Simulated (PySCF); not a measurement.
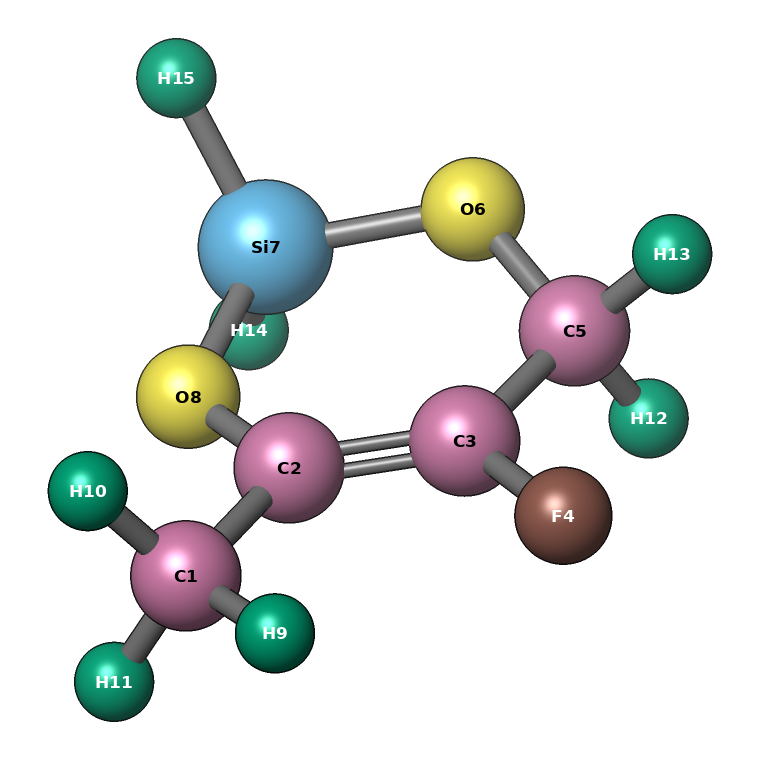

Computed geometry: GFN2-xTB optimisation. No frequency run is at hand to confirm it as a minimum. Properties computed with B3LYP/pcJ-1 indirect spin-spin coupling, non-relativistic, gas phase (PySCF 2.14.0). Isotopes: 13C, 19F, 1H, 17O, 29Si.

Give the spin–spin coupling constants of these pairs, with the number of bonds between them: C3/F4, O6/Si7, Si7/O8, F4/C5, C1/Si7, F4/O8, F4/H12.

```csv
pair,bonds apart,J (Hz)
"C3, F4",1,−297.4
"O6, Si7",1,−31.2
"Si7, O8",1,−30.7
"F4, C5",2,35.5
"C1, Si7",3,−2.9
"F4, O8",3,19.5
"F4, H12",3,−5.7
```

Density functionals are unreliable for couplings to fluorine, so those rows may be far off.

The geometry is semi-empirical. Around Si such bond lengths and angles can be off by a tenth of an ångström or more and by several degrees, and values that hang on the shape move with them.

Run time: the B3LYP/pcJ-1 indirect spin-spin coupling run behind this (15 atoms in its input) took 4.1 min of wall time on one thread of Intel Xeon at 2.5 GHz, with a peak memory of 1.2 GiB. The host was shared with other jobs, which can slow a run.
